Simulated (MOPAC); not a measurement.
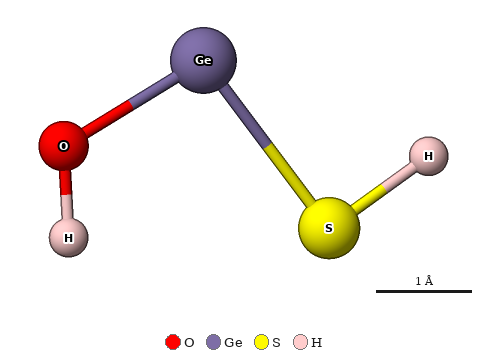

Fig. 1: The starting structure (ball-and-stick view, seen at a tilt). Sticks mark near contacts.

Run report: GeH$_{2}$SO, geometry relaxation

The run: geometry relaxation of GeH$_{2}$SO, SMILES [OH][Ge][SH]. Method and program: AM1, closed shell (MOPAC 23.2.5).

The atoms were displaced at random from an optimised geometry.

What the program printed
```
MOPAC v23.2.5
AM1 CALCULATION RESULTS

 *  AM1        - The AM1 Hamiltonian to be used
 *  PRECISE    - TIGHTER CRITERIA TO BE USED
 *  THREADS=1  - MULTI-THREADING NOT USED
 *  CYCLES=    - DO A MAXIMUM OF 300 STEPS
 *  GNORM      - EXIT WHEN GRADIENT NORM DROPS BELOW 0.050
 *  AUX        - OUTPUT AUXILIARY INFORMATION
 *  DISP       - PRINT DISPERSION AND HYDROGEN BOND ENERGIES
 *  MULLIK     - THE MULLIKEN ANALYSIS TO BE PERFORMED
am1 cycles=300 gnorm=0.05 precise disp mullik aux(precision=9) threads=1
 AM1 optimise

   ATOM   CHEMICAL          X               Y               Z
  NUMBER   SYMBOL      (ANGSTROMS)     (ANGSTROMS)     (ANGSTROMS)

     1       O         -1.34949100  *  -0.99729200  *   0.39497500  *
     2      Ge         -0.90306100  *   0.62993000  *  -0.15901100  *
     3       S          1.33785700  *   0.34605400  *  -0.20046200  *
     4       H         -0.62430900  *  -1.61388300  *   0.56281200  *
     5       H          1.57411400  *   1.58209900  *  -0.61762300  *

          CARTESIAN COORDINATES

    NO.       ATOM           X           Y           Z

     1         O         -1.3495     -0.9973      0.3950
     2        Ge         -0.9031      0.6299     -0.1590
     3         S          1.3379      0.3461     -0.2005
     4         H         -0.6243     -1.6139      0.5628
     5         H          1.5741      1.5821     -0.6176

           Empirical Formula: H2 O Ge S  =     5 atoms

      MOLECULAR POINT GROUP   :   Cs

      RHF CALCULATION, NO. OF DOUBLY OCCUPIED LEVELS = 9

          Geometry optimization using EF

          DIAGONAL MATRIX USED AS START HESSIAN
```

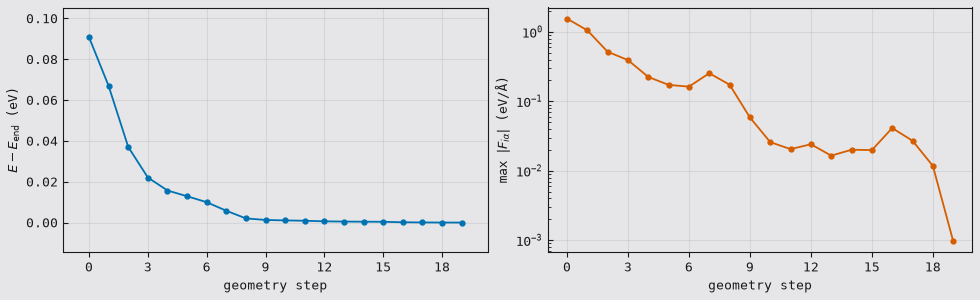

Fig. 2: Progress of the relaxation, step by step (steps are counted from 0).

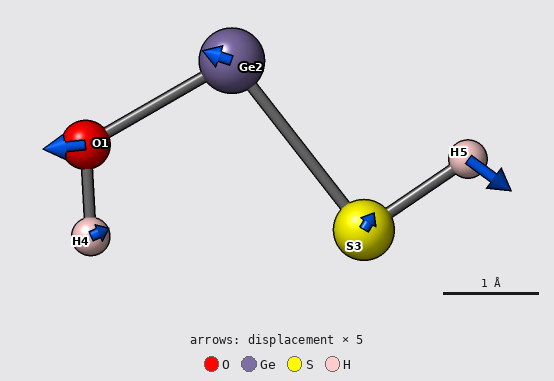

Fig. 3: The starting structure with the displacements as blue arrows, magnified 5 times (ball-and-stick view, seen at a tilt). The two geometries are laid on each other by the best rigid fit. Over 19 geometry steps the energy falls by 0.091 eV. Largest force component: 1.6 eV/Å at the start, 0.00097 eV/Å at the end. The largest move after the best rigid fit is that of H5, 0.12 Å. Largest moves by element: H 0.12 Å, O 0.09 Å, Ge 0.07 Å, S 0.04 Å. Distances before and after: Ge2–S3 2.259 → 2.301 Å, O1–Ge2 1.776 → 1.816 Å, O1–H4 0.967 → 0.956 Å, S3–H5 1.326 → 1.330 Å. Among the angles that change: Ge2–O1–H4 116.7° → 109.1°, Ge2–S3–H5 93.7° → 101.2°. (Atoms are counted from 1 in the order of the input.)

```
 CYCLE:     1 TIME:   0.000 TIME LEFT:  2.00D  GRAD.:    47.519 HEAT: -32.44017
 CYCLE:     2 TIME:   0.008 TIME LEFT:  2.00D  GRAD.:    45.963 HEAT: -32.99114
 CYCLE:     3 TIME:   0.000 TIME LEFT:  2.00D  GRAD.:    17.780 HEAT: -33.68069
 CYCLE:     4 TIME:   0.000 TIME LEFT:  2.00D  GRAD.:    12.553 HEAT: -34.02565
 CYCLE:     5 TIME:   0.008 TIME LEFT:  2.00D  GRAD.:     9.525 HEAT: -34.17252
 CYCLE:     6 TIME:   0.000 TIME LEFT:  2.00D  GRAD.:     6.225 HEAT: -34.23734
 CYCLE:     7 TIME:   0.000 TIME LEFT:  2.00D  GRAD.:     7.322 HEAT: -34.30447
 CYCLE:     8 TIME:   0.008 TIME LEFT:  2.00D  GRAD.:     9.504 HEAT: -34.40143
 CYCLE:     9 TIME:   0.000 TIME LEFT:  2.00D  GRAD.:     5.765 HEAT: -34.48762
 CYCLE:    10 TIME:   0.000 TIME LEFT:  2.00D  GRAD.:     2.686 HEAT: -34.50527
 CYCLE:    11 TIME:   0.008 TIME LEFT:  2.00D  GRAD.:     1.201 HEAT: -34.51045
 CYCLE:    12 TIME:   0.000 TIME LEFT:  2.00D  GRAD.:     1.000 HEAT: -34.51421
 CYCLE:    13 TIME:   0.000 TIME LEFT:  2.00D  GRAD.:     1.162 HEAT: -34.52076
 CYCLE:    14 TIME:   0.008 TIME LEFT:  2.00D  GRAD.:     0.861 HEAT: -34.52357
 CYCLE:    15 TIME:   0.000 TIME LEFT:  2.00D  GRAD.:     0.756 HEAT: -34.52492
 CYCLE:    16 TIME:   0.000 TIME LEFT:  2.00D  GRAD.:     0.817 HEAT: -34.52577
 CYCLE:    17 TIME:   0.008 TIME LEFT:  2.00D  GRAD.:     1.624 HEAT: -34.53141
 CYCLE:    18 TIME:   0.000 TIME LEFT:  2.00D  GRAD.:     1.055 HEAT: -34.53333
 CYCLE:    19 TIME:   0.000 TIME LEFT:  2.00D  GRAD.:     0.533 HEAT: -34.53434
 CYCLE:    20 TIME:   0.008 TIME LEFT:  2.00D  GRAD.:     0.049 HEAT: -34.53470

     GRADIENT =  0.04886 IS LESS THAN CUTOFF =  0.05000

 -------------------------------------------------------------------------------
 am1 cycles=300 gnorm=0.05 precise disp mullik aux(precision=9) threads=1
 AM1 optimise

     GEOMETRY OPTIMISED USING EIGENVECTOR FOLLOWING (EF).
     SCF FIELD WAS ACHIEVED

                              AM1 CALCULATION

          FINAL HEAT OF FORMATION =        -34.53470 KCAL/MOL =    -144.49319 KJ/MOL

          TOTAL ENERGY            =     -14405.75160 KCAL/MOL = ELECTRONIC ENERGY + CORE-CORE REPULSION
          ENERGY OF ATOMS         =      14371.21690 KCAL/MOL
                              SUM =        -34.53470 KCAL/MOL
          DISPERSION ENERGY       =          0.00000 KCAL/MOL
                              SUM =        -34.53470 KCAL/MOL = FINAL HEAT OF FORMATION

          TOTAL ENERGY            =       -624.69251 EV
          ELECTRONIC ENERGY       =      -1287.15354 EV
          CORE-CORE REPULSION     =        662.46103 EV
          COSMO AREA              =        109.64 SQUARE ANGSTROMS
          COSMO VOLUME            =         99.32 CUBIC ANGSTROMS

          GRADIENT NORM           =          0.04886          =       0.02185 PER ATOM
          IONIZATION POTENTIAL    =          9.049678 EV
          HOMO LUMO ENERGIES (EV) =         -9.050 -1.496
          NO. OF FILLED LEVELS    =          9
          MOLECULAR WEIGHT        =        122.6652         POINT GROUP:  Cs

          MOLECULAR DIMENSIONS (Angstroms)

            Atom       Atom       Distance
            H     5    O     1     4.21617
            H     4   Ge     2     1.92049
            O     1    S     3     0.00588

          SCF CALCULATIONS        =         22

          WALL-CLOCK TIME         =      0.062 SECONDS
          COMPUTATION TIME        =      0.043 SECONDS

   ATOM   CHEMICAL          X               Y               Z
  NUMBER   SYMBOL      (ANGSTROMS)     (ANGSTROMS)     (ANGSTROMS)

     1       O         -1.39612048  *  -1.03387931  *   0.41291519  *
     2      Ge         -0.92165449  *   0.62430599  *  -0.15679484  *
     3       S          1.36485047  *   0.37143292  *  -0.21138522  *
     4       H         -0.60728006  *  -1.55890252  *   0.53739190  *
     5       H          1.74842002  *   1.57748349  *  -0.62088197  *

                             CARTESIAN COORDINATES

   1    O       -1.396120476    -1.033879311     0.412915193
   2   Ge       -0.921654487     0.624305994    -0.156794837
   3    S        1.364850474     0.371432918    -0.211385217
   4    H       -0.607280056    -1.558902515     0.537391904
   5    H        1.748420018     1.577483494    -0.620881974

           Empirical Formula: H2 O Ge S  =     5 atoms

      MOLECULAR POINT GROUP   :   Cs

                  EIGENVALUES
 -35.79626 -18.95594 -17.51857 -14.85535 -13.34087 -12.96673 -11.75322 -10.00816
  -9.04968  -1.49591  -0.93013   0.94588   1.75499   5.39528

              NET ATOMIC CHARGES AND DIPOLE CONTRIBUTIONS

  ATOM NO.   TYPE          CHARGE      No. of ELECS.   s-Pop       p-Pop
    1          O          -0.585772        6.5858     1.88325     4.70252
    2         Ge           0.860820        3.1392     1.65105     1.48813
    3          S          -0.623331        6.6233     1.92543     4.69790
    4          H           0.213474        0.7865     0.78653
    5          H           0.134809        0.8652     0.86519
 DIPOLE           X         Y         Z       TOTAL
 POINT-CHG.    -3.460     3.801    -1.028     5.242
 HYBRID         2.697    -2.096     0.526     3.456
 SUM           -0.762     1.705    -0.502     1.934

          ATOMIC ORBITAL ELECTRON POPULATIONS

     Atom    s        px        py        pz
    1  O   1.88325   1.41171   1.45028   1.84052
    2 Ge   1.65105   0.56428   0.69530   0.22855
    3  S   1.92543   1.52676   1.30226   1.86888
    4  H   0.78653
    5  H   0.86519

           MULLIKEN POPULATION ANALYSIS

        MULLIKEN POPULATIONS AND CHARGES

      NO.  ATOM   POPULATION      CHARGE
        1    O     6.651878     -0.651878
        2   Ge     3.013267      0.986733
        3    S     6.771173     -0.771173
        4    H     0.748405      0.251595
        5    H     0.815278      0.184722

 *                    *
 * JOB ENDED NORMALLY *
 *                    *

 TOTAL JOB TIME:             0.07 SECONDS

 == MOPAC DONE ==
```

Trajectory as extended XYZ (Å, eV, eV/Å), 20 frames, from step=0 to step=19
```
5
Properties=species:S:1:pos:R:3:forces:R:3 step=0 energy=-1.40674
O    -1.3495   -0.9973    0.3950   -0.4423  -1.5525   0.5411
Ge   -0.9031    0.6299   -0.1590   -0.0530   0.7186  -0.2319
S     1.3379    0.3461   -0.2005    0.4075   0.1315  -0.0644
H    -0.6243   -1.6139    0.5628   -0.1898   0.6521  -0.2119
H     1.5741    1.5821   -0.6176    0.2776   0.0503  -0.0328
5
Properties=species:S:1:pos:R:3:forces:R:3 step=1 energy=-1.43063
O    -1.3581   -1.0365    0.4098   -1.0538   0.9267  -0.2410
Ge   -0.9035    0.6474   -0.1651   -0.3478  -0.8210   0.2869
S     1.3444    0.3447   -0.2002    0.2231   0.1744  -0.0690
H    -0.6279   -1.5983    0.5534    0.8972  -0.3085   0.0491
H     1.5789    1.5827   -0.6172    0.2813   0.0284  -0.0260
5
Properties=species:S:1:pos:R:3:forces:R:3 step=2 energy=-1.46053
O    -1.3764   -1.0296    0.4094   -0.0678   0.0138  -0.0003
Ge   -0.9039    0.6389   -0.1624   -0.2381  -0.5177   0.1828
S     1.3544    0.3520   -0.2027    0.1020   0.0606  -0.0261
H    -0.6155   -1.5967    0.5489   -0.0724   0.3302  -0.1033
H     1.5862    1.5842   -0.6199    0.2762   0.1131  -0.0532
5
Properties=species:S:1:pos:R:3:forces:R:3 step=3 energy=-1.47549
O    -1.3892   -1.0199    0.4087   -0.0572  -0.3925   0.1222
Ge   -0.9065    0.6269   -0.1584   -0.0498   0.0671  -0.0150
S     1.3647    0.3576   -0.2034   -0.0065   0.0953  -0.0354
H    -0.6138   -1.5721    0.5315   -0.1202   0.1793  -0.0423
H     1.5992    1.5909   -0.6295    0.2337   0.0507  -0.0295
5
Properties=species:S:1:pos:R:3:forces:R:3 step=4 energy=-1.48186
O    -1.4034   -1.0243    0.4115    0.1243  -0.2244   0.0512
Ge   -0.9068    0.6232   -0.1571   -0.0553   0.0320  -0.0008
S     1.3724    0.3628   -0.2044   -0.0864   0.1033  -0.0358
H    -0.6115   -1.5566    0.5222   -0.1819   0.0737   0.0002
H     1.6134    1.5954   -0.6366    0.1993   0.0154  -0.0148
5
Properties=species:S:1:pos:R:3:forces:R:3 step=5 energy=-1.48467
O    -1.4089   -1.0279    0.4119    0.0694  -0.0290  -0.0042
Ge   -0.9068    0.6219   -0.1563   -0.0829  -0.0052   0.0119
S     1.3744    0.3658   -0.2051   -0.0937   0.1032  -0.0358
H    -0.6140   -1.5491    0.5214   -0.0654  -0.0645   0.0338
H     1.6262    1.5966   -0.6408    0.1726  -0.0046  -0.0057
5
Properties=species:S:1:pos:R:3:forces:R:3 step=6 energy=-1.48758
O    -1.4132   -1.0316    0.4112    0.0069   0.1346  -0.0463
Ge   -0.9070    0.6208   -0.1552   -0.1114  -0.0441   0.0223
S     1.3752    0.3694   -0.2062   -0.0769   0.0914  -0.0317
H    -0.6185   -1.5461    0.5259    0.0446  -0.1626   0.0537
H     1.6452    1.5965   -0.6450    0.1367  -0.0192   0.0020
5
Properties=species:S:1:pos:R:3:forces:R:3 step=7 energy=-1.49179
O    -1.4177   -1.0362    0.4085   -0.0392   0.2540  -0.0700
Ge   -0.9082    0.6194   -0.1533   -0.1280  -0.0711   0.0229
S     1.3753    0.3755   -0.2084   -0.0373   0.0612  -0.0214
H    -0.6267   -1.5481    0.5386    0.1300  -0.2108   0.0566
H     1.6805    1.5944   -0.6508    0.0745  -0.0333   0.0118
5
Properties=species:S:1:pos:R:3:forces:R:3 step=8 energy=-1.49552
O    -1.4194   -1.0395    0.4031   -0.0208   0.1736  -0.0262
Ge   -0.9115    0.6180   -0.1508   -0.0845  -0.0413  -0.0019
S     1.3744    0.3835   -0.2118    0.0162   0.0043  -0.0003
H    -0.6386   -1.5612    0.5624    0.0983  -0.1042   0.0106
H     1.7328    1.5882   -0.6554   -0.0092  -0.0324   0.0178
5
Properties=species:S:1:pos:R:3:forces:R:3 step=9 energy=-1.49629
O    -1.4123   -1.0346    0.4039   -0.0044  -0.0586   0.0445
Ge   -0.9135    0.6191   -0.1520   -0.0019   0.0349  -0.0253
S     1.3737    0.3804   -0.2114   -0.0276  -0.0385   0.0170
H    -0.6362   -1.5701    0.5598    0.0029   0.0288  -0.0274
H     1.7228    1.5848   -0.6477    0.0309   0.0334  -0.0088
5
Properties=species:S:1:pos:R:3:forces:R:3 step=10 energy=-1.49652
O    -1.4136   -1.0355    0.4047    0.0057  -0.0099   0.0258
Ge   -0.9134    0.6190   -0.1521   -0.0166   0.0118  -0.0163
S     1.3739    0.3807   -0.2112   -0.0174  -0.0084   0.0051
H    -0.6358   -1.5687    0.5574    0.0116   0.0073  -0.0187
H     1.7256    1.5865   -0.6493    0.0168  -0.0008   0.0040
5
Properties=species:S:1:pos:R:3:forces:R:3 step=11 energy=-1.49668
O    -1.4137   -1.0355    0.4064    0.0111   0.0108   0.0135
Ge   -0.9137    0.6190   -0.1525   -0.0205   0.0020  -0.0102
S     1.3738    0.3807   -0.2111   -0.0147   0.0021   0.0001
H    -0.6349   -1.5688    0.5529    0.0145  -0.0012  -0.0119
H     1.7282    1.5870   -0.6485    0.0096  -0.0138   0.0085
5
Properties=species:S:1:pos:R:3:forces:R:3 step=12 energy=-1.49696
O    -1.4123   -1.0348    0.4109    0.0202   0.0237  -0.0052
Ge   -0.9149    0.6192   -0.1539   -0.0197  -0.0073   0.0006
S     1.3730    0.3802   -0.2108   -0.0120   0.0092  -0.0056
H    -0.6322   -1.5707    0.5407    0.0113  -0.0015  -0.0012
H     1.7338    1.5868   -0.6444    0.0003  -0.0241   0.0114
5
Properties=species:S:1:pos:R:3:forces:R:3 step=13 energy=-1.49708
O    -1.4100   -1.0337    0.4140    0.0148   0.0126  -0.0120
Ge   -0.9159    0.6196   -0.1550   -0.0142  -0.0027   0.0047
S     1.3720    0.3794   -0.2106   -0.0110   0.0014  -0.0050
H    -0.6301   -1.5727    0.5324    0.0106   0.0052   0.0045
H     1.7369    1.5857   -0.6400   -0.0003  -0.0165   0.0078
5
Properties=species:S:1:pos:R:3:forces:R:3 step=14 energy=-1.49714
O    -1.4075   -1.0329    0.4152   -0.0061  -0.0022  -0.0102
Ge   -0.9166    0.6201   -0.1556   -0.0080   0.0073   0.0036
S     1.3709    0.3786   -0.2106   -0.0098  -0.0133  -0.0006
H    -0.6285   -1.5737    0.5293    0.0201   0.0086   0.0058
H     1.7383    1.5841   -0.6364    0.0038  -0.0004   0.0014
5
Properties=species:S:1:pos:R:3:forces:R:3 step=15 energy=-1.49718
O    -1.4067   -1.0328    0.4150   -0.0093  -0.0071  -0.0078
Ge   -0.9169    0.6203   -0.1557   -0.0067   0.0091   0.0026
S     1.3705    0.3782   -0.2106   -0.0093  -0.0163   0.0008
H    -0.6275   -1.5733    0.5299    0.0199   0.0105   0.0046
H     1.7385    1.5835   -0.6353    0.0054   0.0038  -0.0003
5
Properties=species:S:1:pos:R:3:forces:R:3 step=16 energy=-1.49742
O    -1.3979   -1.0329    0.4127   -0.0141  -0.0412   0.0128
Ge   -0.9200    0.6233   -0.1565    0.0015   0.0170  -0.0048
S     1.3659    0.3732   -0.2113   -0.0015  -0.0281   0.0094
H    -0.6140   -1.5652    0.5379    0.0007   0.0254  -0.0073
H     1.7428    1.5780   -0.6239    0.0134   0.0270  -0.0100
5
Properties=species:S:1:pos:R:3:forces:R:3 step=17 energy=-1.49751
O    -1.3974   -1.0332    0.4128   -0.0087  -0.0270   0.0081
Ge   -0.9206    0.6236   -0.1566    0.0002   0.0123  -0.0032
S     1.3655    0.3726   -0.2114   -0.0004  -0.0183   0.0064
H    -0.6117   -1.5630    0.5377    0.0005   0.0161  -0.0047
H     1.7449    1.5779   -0.6228    0.0084   0.0169  -0.0067
5
Properties=species:S:1:pos:R:3:forces:R:3 step=18 energy=-1.49755
O    -1.3954   -1.0342    0.4130    0.0072   0.0118  -0.0044
Ge   -0.9222    0.6247   -0.1569   -0.0017  -0.0051   0.0023
S     1.3644    0.3708   -0.2114    0.0014   0.0102  -0.0017
H    -0.6048   -1.5568    0.5372   -0.0023  -0.0066   0.0016
H     1.7504    1.5773   -0.6195   -0.0046  -0.0102   0.0022
5
Properties=species:S:1:pos:R:3:forces:R:3 step=19 energy=-1.49757
O    -1.3961   -1.0339    0.4129    0.0000   0.0000  -0.0005
Ge   -0.9217    0.6243   -0.1568   -0.0007   0.0007   0.0004
S     1.3648    0.3714   -0.2114    0.0001   0.0005   0.0010
H    -0.6073   -1.5589    0.5374    0.0006  -0.0003  -0.0002
H     1.7484    1.5775   -0.6209   -0.0001  -0.0009  -0.0007
```

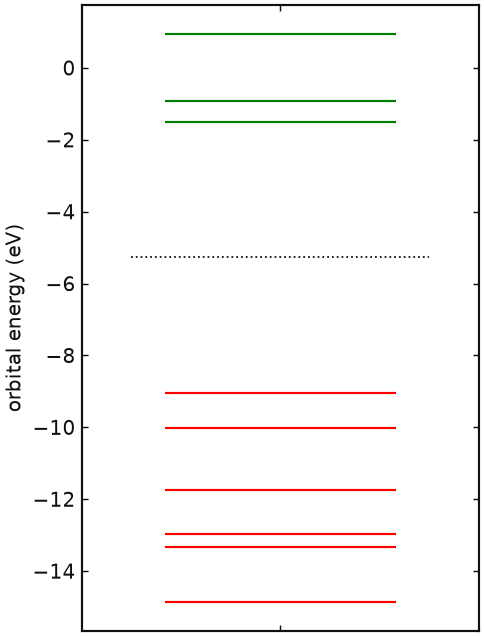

Fig. 4: Orbital energies near the frontier; the dotted line parts filled from empty levels, and levels within 0.02 eV of each other stand side by side. Highest filled −9.05 eV, lowest empty −1.50 eV, 7.55 eV apart.

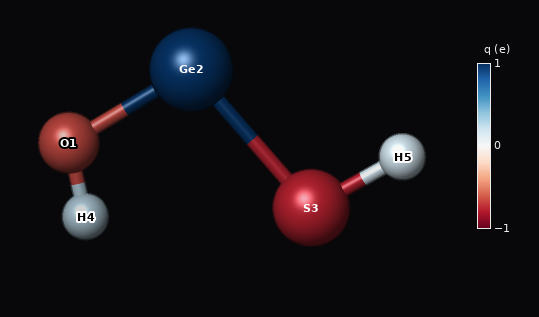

Fig. 5: Mulliken charges, as the colour of each atom (ball-and-stick view, seen on its broad side; atoms are numbered from 1 in the order of the input). By element: O −0.65, Ge +0.99, S −0.77 and H +0.18 to +0.25 e.

This output came from the following input.

Input file (calc.mop)
```
am1 cycles=300 gnorm=0.05 precise disp mullik aux(precision=9) threads=1
AM1 optimise

O     -1.349491    -0.997292     0.394975
Ge    -0.903061     0.629930    -0.159011
S      1.337857     0.346054    -0.200462
H     -0.624309    -1.613883     0.562812
H      1.574114     1.582099    -0.617623
```

Launched with:
```bash
mopac calc.mop
```

Summary

| quantity | value |
| --- | --- |
| outcome | converged |
| total energy | −22.957026 hartree |
| dispersion energy | 0.000000 hartree |
| heat of formation | −34.53 kcal/mol |
| basis functions | 14 |
| largest force | 0.001 eV/Å |
| HOMO | −9.05 eV |
| LUMO | −1.50 eV |
| dipole moment | 1.93 D |
| hardware | 1 thread of AMD EPYC (Zen 3), 16 GiB of memory available, shared host |
| peak memory | 0.069 GiB |

Remarks

MOPAC's energies along a path are heats of formation.
